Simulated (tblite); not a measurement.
Run report: C6H12AlNO, geometry relaxation (part 1 of 3)

C6H12AlNO, computed with GFN2-xTB geometry optimisation, gas phase (tblite 0.8.0).

It belongs to a series of runs on one base structure; here: H on C replaced by C2H5.

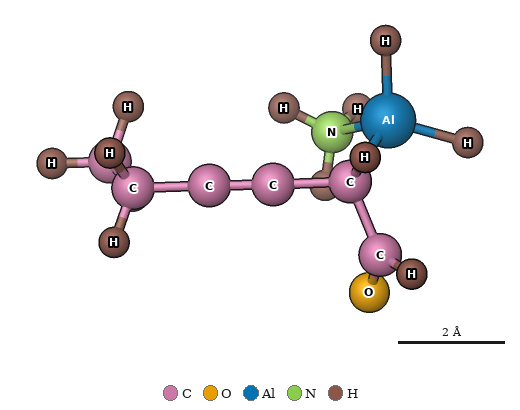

*The input geometry (ball-and-stick view, seen at a tilt). Sticks mark near contacts.*

**Input**
```
{"job": {"kind": "relax", "xc": "GFN2-xTB", "basis": "xTB"}, "charge": 0, "multiplicity": 1}
C      2.433800    -1.862100    -0.400800
C      2.405100    -0.560500    -1.213400
C      1.251000     0.240900    -0.841400
C      0.276500     0.909200    -0.550600
C     -0.901300     1.687200    -0.155800
C     -1.939400     1.638300    -1.251300
O     -2.409000     0.578000    -1.619600
Al    -1.627600     1.008400     1.573500
N     -1.429400    -0.899100     1.642000
H      2.472800    -1.639300     0.692500
H      1.508000    -2.457200    -0.611200
H      3.310600    -2.464300    -0.681000
H      3.327900     0.017000    -0.984100
H      2.374700    -0.800200    -2.291000
H     -0.591100     2.750800    -0.001600
H     -2.266700     2.561000    -1.706500
H     -3.180400     1.383400     1.682400
H     -0.834500     1.661100     2.780700
H     -1.774000    -1.319400     0.755900
H     -1.984200    -1.280100     2.443100
H     -0.431600    -1.136200     1.779200
```

The first line tells a small driver script what to run in tblite; the rest is the geometry in Å.

Machine: 1 CPU thread, shared host.

Run as:
```bash
OMP_NUM_THREADS=1 python <driver script> task.json out
```

**The program's output**
```
step      E/eV     max force
  0    -732.94811    2.142
  1    -733.10117    2.924
  2    -733.13754    3.240
  3    -733.23720    0.647
  4    -733.26377    0.466
  5    -733.28787    0.765
  6    -733.30589    0.329
  7    -733.31934    0.323
  8    -733.32985    0.302
  9    -733.34056    0.333
 10    -733.35380    0.275
 11    -733.36751    0.273
 12    -733.37875    0.241
 13    -733.38628    0.242
 14    -733.39157    0.280
 15    -733.39760    0.245
 16    -733.40454    0.164
 17    -733.41097    0.212
 18    -733.41696    0.181
 19    -733.42335    0.211
 20    -733.43061    0.201
 21    -733.43931    0.181
 22    -733.44975    0.263
 23    -733.46284    0.343
 24    -733.47996    0.535
 25    -733.50034    0.525
 26    -733.52089    0.398
 27    -733.53806    0.380
 28    -733.55415    0.366
 29    -733.56877    0.341
 30    -733.58000    0.671
 31    -733.59409    0.290
 32    -733.60637    0.200
 33    -733.61367    0.229
 34    -733.62388    0.233
 35    -733.63058    0.239
 36    -733.63720    0.222
 37    -733.64426    0.183
 38    -733.65220    0.218
 39    -733.65933    0.189
 40    -733.66520    0.218
 41    -733.67056    0.254
 42    -733.67581    0.229
 43    -733.68130    0.153
 44    -733.68533    0.133
 45    -733.68919    0.144
 46    -733.69188    0.125
 47    -733.69382    0.094
 48    -733.69564    0.115
 49    -733.69788    0.135
 50    -733.70049    0.137
 51    -733.70321    0.135
 52    -733.70585    0.129
 53    -733.70849    0.126
 54    -733.71120    0.120
 55    -733.71352    0.103
 56    -733.71520    0.113
 57    -733.71673    0.133
 58    -733.71876    0.132
 59    -733.72175    0.178
 60    -733.72576    0.211
 61    -733.72982    0.164
 62    -733.73284    0.116
 63    -733.73454    0.084
 64    -733.73551    0.069
 65    -733.73618    0.054
 66    -733.73673    0.079
 67    -733.73735    0.082
 68    -733.73819    0.086
 69    -733.73932    0.098
 70    -733.74064    0.085
 71    -733.74199    0.094
 72    -733.74343    0.078
 73    -733.74518    0.126
 74    -733.74742    0.146
 75    -733.75009    0.133
 76    -733.75291    0.146
 77    -733.75568    0.111
 78    -733.75849    0.137
 79    -733.76143    0.127
 80    -733.76476    0.163
 81    -733.76845    0.185
 82    -733.77263    0.165
 83    -733.77606    0.172
 84    -733.77851    0.093
 85    -733.78024    0.105
 86    -733.78232    0.103
 87    -733.78461    0.134
 88    -733.78687    0.108
 89    -733.78870    0.086
 90    -733.78993    0.076
 91    -733.79065    0.052
 92    -733.79105    0.039
 93    -733.79131    0.040
 94    -733.79154    0.039
 95    -733.79180    0.046
 96    -733.79208    0.051
 97    -733.79239    0.044
 98    -733.79264    0.043
 99    -733.79285    0.051
100    -733.79311    0.057
101    -733.79343    0.064
102    -733.79374    0.041
103    -733.79396    0.040
104    -733.79411    0.076
105    -733.79427    0.031
106    -733.79449    0.044
107    -733.79483    0.053
108    -733.79507    0.047
109    -733.79539    0.042
110    -733.79567    0.041
111    -733.79597    0.048
112    -733.79627    0.057
113    -733.79664    0.051
114    -733.79697    0.034
115    -733.79720    0.031
116    -733.79736    0.026
117    -733.79751    0.026
118    -733.79765    0.025
119    -733.79774    0.020
120    -733.79780    0.019
121    -733.79789    0.023
122    -733.79805    0.035
123    -733.79826    0.042
124    -733.79848    0.035
125    -733.79867    0.041
126    -733.79883    0.041
127    -733.79901    0.033
128    -733.79919    0.030
129    -733.79931    0.021
130    -733.79939    0.020
131    -733.79945    0.018
132    -733.79953    0.020
133    -733.79962    0.021
134    -733.79969    0.013
135    -733.79973    0.013
136    -733.79977    0.012
137    -733.79980    0.011
138    -733.79983    0.012
139    -733.79986    0.011
140    -733.79989    0.014
141    -733.79992    0.014
142    -733.79996    0.014
143    -733.80000    0.016
144    -733.80004    0.013
145    -733.80007    0.010
146    -733.80009    0.008
```

**Trajectory as extended XYZ (Å, eV, eV/Å), 23 of the 147 frames kept, from step=0 to step=146**
```
21
Properties=species:S:1:pos:R:3:forces:R:3 step=0 energy=-732.94811
C     2.4338   -1.8621   -0.4008   -0.4390  -0.3760   0.2810
C     2.4051   -0.5605   -1.2134    0.3120   0.0470   0.2280
C     1.2510    0.2409   -0.8414   -1.1970   0.8230   0.2040
C     0.2765    0.9092   -0.5506    0.6730  -0.6170  -0.0060
C    -0.9013    1.6872   -0.1558    0.4140   0.7470  -1.6030
C    -1.9394    1.6383   -1.2513    0.7820  -1.4050   0.9290
O    -2.4090    0.5780   -1.6196   -0.0090   0.1960  -0.0090
Al   -1.6276    1.0084    1.5735   -0.8540   1.8060   0.7740
N    -1.4294   -0.8991    1.6420   -0.1980  -1.0310   0.3300
H     2.4728   -1.6393    0.6925    0.0010  -0.2070  -0.8280
H     1.5080   -2.4572   -0.6112    0.7880   0.4300   0.2220
H     3.3106   -2.4643   -0.6810   -0.3500   0.1920   0.1820
H     3.3279    0.0170   -0.9841   -0.4260  -0.2410  -0.2700
H     2.3747   -0.8002   -2.2910    0.0390   0.1720   0.3450
H    -0.5911    2.7508   -0.0016   -0.0430  -0.5070  -0.0410
H    -2.2667    2.5610   -1.7065   -0.1620   0.6900  -0.0730
H    -3.1804    1.3834    1.6824    0.2700  -0.4860  -0.0510
H    -0.8345    1.6611    2.7807    0.0920  -0.4630  -0.1770
H    -1.7740   -1.3194    0.7559    0.2380   0.1320   0.4780
H    -1.9842   -1.2801    2.4431    0.5100   0.1730  -0.7630
H    -0.4316   -1.1362    1.7792   -0.4390  -0.0740  -0.1520
21
Properties=species:S:1:pos:R:3:forces:R:3 step=7 energy=-733.31934
C     2.4252   -1.8618   -0.4006    0.0070  -0.0910   0.0740
C     2.3940   -0.5584   -1.1936    0.0470  -0.0480  -0.0310
C     1.2404    0.2491   -0.8526   -0.1570   0.0930   0.1100
C     0.2800    0.8888   -0.5105    0.0950  -0.0860   0.0820
C    -0.8682    1.7143   -0.2275    0.0280   0.1080   0.0820
C    -1.9131    1.5991   -1.2480   -0.0100   0.0010   0.1410
O    -2.4085    0.5540   -1.6152    0.0740  -0.0030  -0.0420
Al   -1.6787    1.1753    1.5874    0.0280  -0.2260   0.0220
N    -1.4341   -0.8864    1.6443    0.0240  -0.0410  -0.0470
H     2.4732   -1.6535    0.6653   -0.0050   0.0070   0.0720
H     1.5325   -2.4496   -0.6001   -0.0430  -0.0220  -0.0120
H     3.2941   -2.4573   -0.6705    0.0260   0.0100  -0.0340
H     3.3034    0.0117   -0.9997    0.0780   0.0870   0.0650
H     2.3704   -0.7810   -2.2605   -0.0420  -0.0360  -0.1490
H    -0.5615    2.7553   -0.0435    0.1260   0.0370  -0.2950
H    -2.2700    2.5684   -1.6551   -0.1360  -0.0300   0.0220
H    -3.2082    1.3226    1.6883   -0.1450  -0.0680   0.0390
H    -0.8011    1.6097    2.7856    0.0610  -0.0290   0.0080
H    -1.7601   -1.3200    0.7756   -0.0160   0.1610  -0.0050
H    -1.9641   -1.3042    2.4105    0.0220   0.0670  -0.0590
H    -0.4546   -1.1590    1.7612   -0.0650   0.1070  -0.0420
21
Properties=species:S:1:pos:R:3:forces:R:3 step=13 energy=-733.38628
C     2.4256   -1.8675   -0.3940   -0.0110  -0.0280   0.0050
C     2.3893   -0.5617   -1.1889   -0.0340   0.0300   0.0580
C     1.2343    0.2424   -0.8258    0.0320  -0.0600   0.0270
C     0.2808    0.8664   -0.4403   -0.1590   0.1120  -0.0420
C    -0.8433    1.7568   -0.2238   -0.0410  -0.0020   0.0160
C    -1.9118    1.5924   -1.2114    0.0940  -0.0540  -0.0160
O    -2.3576    0.5335   -1.6078    0.0390  -0.0870   0.1380
Al   -1.7013    1.1705    1.6028    0.1280   0.0960  -0.1820
N    -1.4372   -0.8583    1.6250   -0.0180  -0.0080  -0.0330
H     2.4717   -1.6636    0.6750    0.0200   0.0120  -0.0190
H     1.5322   -2.4565   -0.5944    0.0010  -0.0060  -0.0110
H     3.2957   -2.4560   -0.6730    0.0300  -0.0220   0.0020
H     3.2949    0.0222   -0.9900   -0.0220  -0.0500  -0.0190
H     2.3524   -0.7788   -2.2633   -0.0130   0.0140   0.0960
H    -0.4788    2.7923   -0.2074   -0.0160  -0.0310   0.0640
H    -2.3377    2.5446   -1.5924   -0.0790   0.0090   0.0940
H    -3.2626    1.2486    1.7106    0.1600  -0.0390   0.0210
H    -0.7635    1.5603    2.7833   -0.0950  -0.0240  -0.0230
H    -1.7745   -1.2514    0.7433   -0.0010   0.0610  -0.0340
H    -1.9610   -1.2948    2.3843    0.0050   0.0230  -0.0690
H    -0.4563   -1.1244    1.7291   -0.0210   0.0530  -0.0710
21
Properties=species:S:1:pos:R:3:forces:R:3 step=20 energy=-733.43061
C     2.4268   -1.8865   -0.3802    0.0010   0.0840  -0.0580
C     2.3734   -0.5697   -1.1579   -0.0290   0.0320   0.0100
C     1.2199    0.2260   -0.7693    0.1660  -0.0680  -0.0640
C     0.2681    0.8763   -0.4271    0.0280   0.1380   0.0070
C    -0.8223    1.8098   -0.2423    0.0330  -0.0880   0.0070
C    -1.9210    1.5718   -1.1654    0.0670  -0.0260   0.0090
O    -2.3001    0.4711   -1.5245   -0.0880   0.0040   0.1080
Al   -1.6599    1.1828    1.5559   -0.0820   0.0820   0.1640
N    -1.4423   -0.8144    1.5702    0.0310  -0.0810  -0.0640
H     2.4821   -1.6775    0.6887   -0.0140  -0.1060  -0.0540
H     1.5327   -2.4743   -0.5921    0.0900   0.0010   0.0840
H     3.3036   -2.4595   -0.6755   -0.0370  -0.0210   0.0430
H     3.2836    0.0167   -0.9723   -0.1120  -0.0880  -0.0090
H     2.3139   -0.7721   -2.2354    0.0080   0.0090   0.1240
H    -0.4353    2.8307   -0.2723   -0.0660   0.0890   0.0200
H    -2.4382    2.4918   -1.5056   -0.1140  -0.0490  -0.0240
H    -3.2039    1.1843    1.7215   -0.0470   0.0710  -0.0990
H    -0.7777    1.5283    2.7715    0.1090   0.0720   0.0250
H    -1.7918   -1.1708    0.6802   -0.0200  -0.0180  -0.1270
H    -1.9591   -1.2731    2.3191   -0.0120   0.0220  -0.0360
H    -0.4613   -1.0747    1.6541    0.0890  -0.0620  -0.0680
21
Properties=species:S:1:pos:R:3:forces:R:3 step=27 energy=-733.53806
C     2.4360   -1.9320   -0.3472   -0.0700   0.0360   0.0380
C     2.3422   -0.5953   -1.0880    0.0120   0.0200   0.0150
C     1.2176    0.2310   -0.6758    0.0570  -0.0220  -0.0390
C     0.3338    1.0131   -0.4369   -0.1030  -0.0650   0.0860
C    -0.7930    1.8996   -0.2550   -0.0160  -0.0090  -0.1820
C    -1.9537    1.5131   -1.0404   -0.1840  -0.0990   0.3170
O    -2.2778    0.3459   -1.2340    0.0770  -0.0230   0.0560
Al   -1.5971    1.2245    1.5585   -0.1360  -0.1010   0.0550
N    -1.4079   -0.7730    1.3769    0.0200   0.1780   0.0320
H     2.5031   -1.7758    0.7266    0.0540   0.0660   0.0650
H     1.5563   -2.5417   -0.5390   -0.0420  -0.0280  -0.0780
H     3.3181   -2.4861   -0.6676   -0.0730   0.0700  -0.0160
H     3.2590   -0.0210   -0.9226    0.0320  -0.0330  -0.0120
H     2.2444   -0.7780   -2.1643    0.0490  -0.0310   0.0410
H    -0.4745    2.9405   -0.3275   -0.1420   0.0510  -0.1170
H    -2.6668    2.3086   -1.3544    0.3420   0.0610   0.0280
H    -3.1607    1.1889    1.6419    0.1020   0.1440   0.0620
H    -0.7011    1.5778    2.7854   -0.0900  -0.0240  -0.1840
H    -1.8108   -1.0329    0.4680    0.0960   0.0850   0.0250
H    -1.9425   -1.2209    2.1191    0.0730  -0.1210  -0.1060
H    -0.4334   -1.0694    1.4173   -0.0570  -0.1550  -0.0850
21
Properties=species:S:1:pos:R:3:forces:R:3 step=33 energy=-733.61367
C     2.4215   -1.9361   -0.3253    0.0280  -0.0720   0.0480
C     2.3308   -0.5977   -1.0569    0.0450  -0.0470  -0.0290
C     1.2204    0.2474   -0.6553   -0.1510   0.1600   0.0620
C     0.3429    1.0407   -0.4157    0.1560  -0.1310   0.0030
C    -0.7851    1.9218   -0.2643   -0.0660   0.0270  -0.0110
C    -1.9683    1.4702   -0.9426   -0.0290  -0.0450  -0.1470
O    -2.2797    0.2863   -1.0926   -0.0720   0.1510   0.0780
Al   -1.6051    1.2242    1.5615    0.0570  -0.0660  -0.1300
N    -1.3768   -0.7504    1.3175    0.0320  -0.0980  -0.0050
H     2.5165   -1.7960    0.7487   -0.0640   0.0520   0.0530
H     1.5561   -2.5620   -0.5303   -0.1040   0.0580   0.0270
H     3.3013   -2.4774   -0.6666    0.0330   0.0130  -0.0220
H     3.2600   -0.0467   -0.9064    0.0950   0.0910   0.0700
H     2.2402   -0.7931   -2.1272   -0.0390  -0.0080  -0.1300
H    -0.5447    2.9783   -0.4047    0.0400  -0.1420  -0.0080
H    -2.6635    2.2656   -1.2853    0.0480  -0.0980   0.0390
H    -3.1518    1.2503    1.6382   -0.0460   0.0700   0.1030
H    -0.6871    1.5954    2.7371    0.0080   0.0310   0.0040
H    -1.7898   -0.9359    0.3872    0.0150   0.1940   0.0180
H    -1.9199   -1.2471    2.0197   -0.0060  -0.1290  -0.0330
H    -0.4267   -1.1208    1.3042    0.0210  -0.0140   0.0090
21
Properties=species:S:1:pos:R:3:forces:R:3 step=40 energy=-733.66520
C     2.4087   -1.9301   -0.3073   -0.0280   0.0420   0.0290
C     2.3451   -0.5921   -1.0470    0.0080   0.0020   0.0260
C     1.2389    0.2569   -0.6441   -0.0060   0.0060   0.0040
C     0.3574    1.0362   -0.3826   -0.0950  -0.1380  -0.1390
C    -0.7831    1.9035   -0.3059   -0.0010   0.0370   0.1880
C    -1.9835    1.4456   -0.9169    0.0310  -0.0330   0.0110
O    -2.3464    0.2606   -0.9749   -0.0510  -0.0070  -0.0310
Al   -1.6093    1.1962    1.5556    0.1030  -0.0390   0.0280
N    -1.3444   -0.7754    1.3049    0.0120   0.0100   0.0620
H     2.4876   -1.7777    0.7681    0.0520   0.0230  -0.0100
H     1.5161   -2.5246   -0.5016    0.0570   0.0050  -0.0510
H     3.2859   -2.4789   -0.6511   -0.1240  -0.0390   0.0840
H     3.2760   -0.0419   -0.8801    0.0210  -0.0270  -0.0490
H     2.2386   -0.7871   -2.1209    0.0810   0.0370   0.0370
H    -0.5304    2.9485   -0.4629   -0.0280   0.0320  -0.0200
H    -2.6737    2.2292   -1.2669   -0.0540   0.0520  -0.0630
H    -3.1430    1.3261    1.6978   -0.0430  -0.0260  -0.0020
H    -0.6708    1.6222    2.6852    0.0970   0.0670   0.0120
H    -1.7644   -0.7556    0.3435    0.0520  -0.0200   0.0390
H    -1.9072   -1.3692    1.9125   -0.0100  -0.0320  -0.1230
H    -0.4069   -1.1755    1.2355   -0.0750   0.0480  -0.0340
21
Properties=species:S:1:pos:R:3:forces:R:3 step=46 energy=-733.69188
C     2.3971   -1.9170   -0.2926   -0.0040   0.0320  -0.0270
C     2.3640   -0.5846   -1.0449   -0.0220   0.0370  -0.0010
C     1.2491    0.2611   -0.6467    0.0670  -0.0290  -0.0760
C     0.3213    0.9951   -0.4196   -0.0380   0.0220   0.0540
C    -0.8022    1.8849   -0.2876    0.0200  -0.0910  -0.0840
C    -2.0073    1.4450   -0.9120    0.0140   0.0200   0.0480
O    -2.3917    0.2662   -0.9443   -0.0040  -0.0390  -0.0320
Al   -1.5879    1.1840    1.5839    0.0130   0.0130   0.0580
N    -1.3405   -0.7894    1.3156   -0.0070   0.0300  -0.0230
H     2.4818   -1.7500    0.7803   -0.0480  -0.0120  -0.0210
H     1.4987   -2.4965   -0.5017   -0.0180   0.0400   0.0610
H     3.2531   -2.5048   -0.6151    0.0360   0.0070  -0.0020
H     3.3009   -0.0410   -0.8816   -0.0540  -0.0220   0.0490
H     2.2736   -0.7726   -2.1213    0.0230  -0.0320   0.0390
H    -0.5252    2.9239   -0.4574   -0.0600  -0.0200   0.0000
H    -2.6809    2.2248   -1.3034    0.0010   0.0630   0.0030
H    -3.1266    1.3467    1.7232    0.0480  -0.0600   0.0200
H    -0.6241    1.6673    2.6726    0.0620   0.0100   0.0050
H    -1.7392   -0.6899    0.3468   -0.0360  -0.0220  -0.0560
H    -1.9173   -1.4507    1.8332   -0.0140   0.0210  -0.0310
H    -0.4057   -1.1857    1.2136    0.0180   0.0320   0.0160
21
Properties=species:S:1:pos:R:3:forces:R:3 step=53 energy=-733.70849
C     2.3858   -1.9092   -0.2796   -0.0390   0.0430   0.0320
C     2.3728   -0.5824   -1.0387   -0.0090   0.0370  -0.0150
C     1.2506    0.2673   -0.6783    0.0060  -0.0560   0.0110
C     0.3058    0.9696   -0.4225    0.0110   0.0570  -0.0150
C    -0.8184    1.8572   -0.2909   -0.0020  -0.0590  -0.0220
C    -2.0318    1.4295   -0.9043    0.0260   0.0240   0.0250
O    -2.4265    0.2548   -0.9458   -0.0420   0.0350  -0.1030
Al   -1.5405    1.1799    1.6135   -0.0720   0.0790   0.0670
N    -1.3481   -0.7750    1.2847    0.0000  -0.0510  -0.0380
H     2.4591   -1.7360    0.7909    0.0270   0.0140   0.0700
H     1.4729   -2.4679   -0.4760    0.0080  -0.0500  -0.0400
H     3.2401   -2.5060   -0.5934   -0.0540  -0.0100   0.0150
H     3.3027   -0.0397   -0.8451   -0.0070   0.0020  -0.0040
H     2.3114   -0.7843   -2.1131    0.0430   0.0090  -0.0130
H    -0.5521    2.8969   -0.4655    0.0120   0.0120   0.0080
H    -2.6881    2.2329   -1.2860   -0.0260  -0.0860   0.0300
H    -3.0852    1.3049    1.7643    0.0850   0.0040   0.0650
H    -0.5459    1.6996    2.6700   -0.0160  -0.0480  -0.0550
H    -1.7393   -0.6532    0.3066    0.0200   0.0160  -0.0080
H    -1.9287   -1.4685    1.7540   -0.0100   0.0490   0.0300
H    -0.4053   -1.1535    1.1960    0.0400  -0.0210  -0.0420
21
Properties=species:S:1:pos:R:3:forces:R:3 step=60 energy=-733.72576
C     2.3645   -1.9010   -0.2488    0.0240  -0.0560  -0.0220
C     2.3764   -0.5826   -1.0253    0.0490  -0.0480   0.0260
C     1.2419    0.2585   -0.6978   -0.0820   0.0810  -0.0020
C     0.3092    0.9784   -0.4447    0.0210  -0.1170  -0.0630
C    -0.8350    1.8316   -0.2971   -0.1010   0.0460   0.0110
C    -2.0593    1.4090   -0.8925   -0.0640  -0.1330  -0.1510
O    -2.4449    0.2344   -0.9983    0.0520   0.0620   0.0210
Al   -1.5009    1.1926    1.6374    0.0010  -0.0530   0.0200
N    -1.3337   -0.7471    1.2207   -0.0460  -0.0820  -0.0720
H     2.4399   -1.7235    0.8239   -0.0400   0.0080  -0.0580
H     1.4567   -2.4653   -0.4575   -0.0440   0.0500   0.0310
H     3.2073   -2.5156   -0.5568    0.0550   0.0060   0.0370
H     3.2950   -0.0345   -0.8032    0.0510   0.0180   0.0330
H     2.3680   -0.7919   -2.1004   -0.0480   0.0000   0.0190
H    -0.5942    2.8758   -0.4664    0.0330   0.1260   0.0190
H    -2.7406    2.2132   -1.2263    0.0410  -0.0090   0.0650
H    -3.0330    1.2773    1.8692    0.0240   0.0620   0.0430
H    -0.4621    1.6978    2.6526   -0.0080  -0.0200  -0.0140
H    -1.7322   -0.6239    0.2368    0.0490   0.0190   0.0880
H    -1.9355   -1.4245    1.6922    0.1060   0.0680  -0.0200
H    -0.3964   -1.1417    1.1234   -0.0750  -0.0280  -0.0100
```

The GFN2-xTB geometry optimisation behind this (21 atoms in its input) took 2.3 s of wall time on one thread of Arm Neoverse N1, with a peak memory of 0.18 GiB. The machine was shared with other jobs.
